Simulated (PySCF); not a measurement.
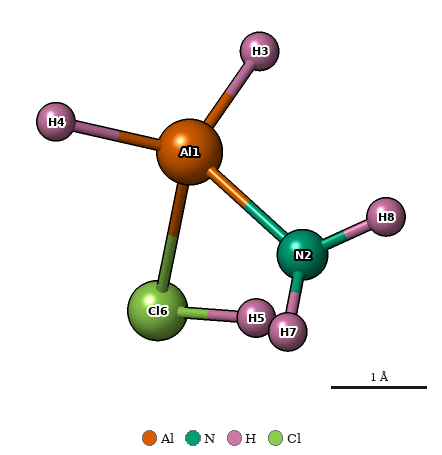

The structure (ball-and-stick view, seen at a tilt; atoms are numbered from 1 in the order of the input). Sticks mark near contacts. Bond lengths as drawn: Al–Cl 2.28 Å, Al–H 1.55 Å, Al–N 1.83 Å, Cl–H 1.33 Å and H–N 1.02 Å.

Frequency calculation, with input and output: AlNH5Cl

System: AlNH5Cl.
Method: RKS PBE0-D4/def2-SVP, density fitting (PySCF 2.14.0).

## Input
```python
import json, numpy as np
from pyscf import gto, scf, dft, mp, cc
EV, BOHR = 27.211386245988, 0.529177210903
mol = gto.M(atom="""
Al -0.866700 0.056500 -0.129900
N 0.848500 0.677700 0.061700
H -1.231900 -0.139200 -1.626600
H -1.985500 0.375400 0.888200
H 0.754500 -1.094600 0.120500
Cl -0.139000 -2.034000 0.434000
H 1.400100 0.852500 0.896700
H 1.220000 1.305600 -0.644500
""", basis="def2-svp", charge=0, spin=0, max_memory=7225, verbose=0)
def mean_field(mol, dm=None):
    mf = dft.RKS(mol, xc="pbe0").density_fit()
    mf.conv_tol = 1e-9; mf.grids.level = 4
    mf.kernel(dm0=dm)
    if not mf.converged: mf = mf.newton().run(mf.mo_coeff, mf.mo_occ)
    assert mf.converged
    return mf
def d4(mol):
    from pyscf.dispersion.dftd4 import DFTD4Dispersion
    real = gto.M(atom=[(mol.atom_pure_symbol(i), mol.atom_coord(i)) for i in range(8)], unit='B', charge=mol.charge, spin=None, basis='def2-svp', verbose=0)
    r = DFTD4Dispersion(real, xc="pbe0", atm=True).get_dispersion(grad=True); return r["energy"], r["gradient"]
def energy_and_gradient(mol, dm=None):
    mf = mean_field(mol, dm); e, g = d4(mol)
    return mf, (mf.e_tot + e) * EV, (mf.nuc_grad_method().kernel()[:8] + g) * EV / BOHR
out = {}
from pyscf.hessian import thermo
mf = mean_field(mol); n = mol.natm; h = mf.Hessian().kernel(); x0 = mol.atom_coords()
for i in range(n):
    for a in range(3):
        g = []
        for s in (1, -1):
            x = x0.copy(); x[i, a] += s * 0.005; g.append(d4(mol.set_geom_(x, unit='B', inplace=False))[1])
        h[i, :, a, :] += (g[0] - g[1]) / 0.01
for i in range(n): h[i, i] -= h[i].sum(0)  # translational sum rule: the analytic Hessian lacks the grid's response
w = thermo.harmonic_analysis(mol, h, imaginary_freq=False)['freq_wavenumber']; r = w[w > 0] * 1.239842e-4; T = [298.15, 498.15, 698.15, 898.15]
print("Vibrations: " + " ".join(f"{a:.2f}" for a in w) + f" cm⁻¹, zero-point energy {r.sum() / 2:.6f} eV")
A = [r.sum() / 2 + 8.617333e-5 * t * np.log(1 - np.exp(-r / 8.617333e-5 / t)).sum() for t in T]
out.update(energy=(mf.e_tot + d4(mol)[0]) * EV, converged=True, hessian=(h.transpose(0, 2, 1, 3).reshape(3 * n, -1) * EV / BOHR**2).round(5).tolist(), temperatures=T, free_energy=A)
out['s2'] = mf.spin_square()[0]; out['nelec'] = mol.nelec
print(f"Total energy {out['energy']:.6f} eV, <S^2> {out['s2']:.4f}")
json.dump(out, open("out.json", "w"), default=float)
```

Run on 4 threads of Arm Neoverse V1, 23 GiB of memory available, shared host.

Command:
```bash
OMP_NUM_THREADS=4 python run.py
```

## The program's output
```
Vibrations: -334.68 101.87 327.16 365.80 369.19 549.45 604.54 677.97 702.65 729.36 764.50 873.02 1557.88 2075.99 2103.08 2260.26 3606.60 3674.26 cm⁻¹, zero-point energy 1.323132 eV
Total energy -20675.492730 eV, <S^2> 0.0000
```

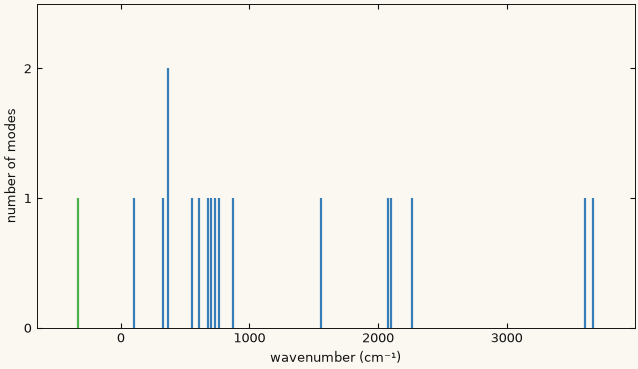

Harmonic vibrational wavenumbers from the force constants; neighbouring modes closer than 18 cm⁻¹ are counted in one stick, and imaginary ones are drawn at negative wavenumbers. 18 modes from 335i to 3674 cm⁻¹, 1 imaginary beyond 8i (335i cm⁻¹): a first-order saddle point, if the geometry is stationary.

## Summary

- outcome: converged
- total energy: −20675.4927 eV
- wall time: 47 s (CPU time 2.7 min)
- peak memory: 1 GiB
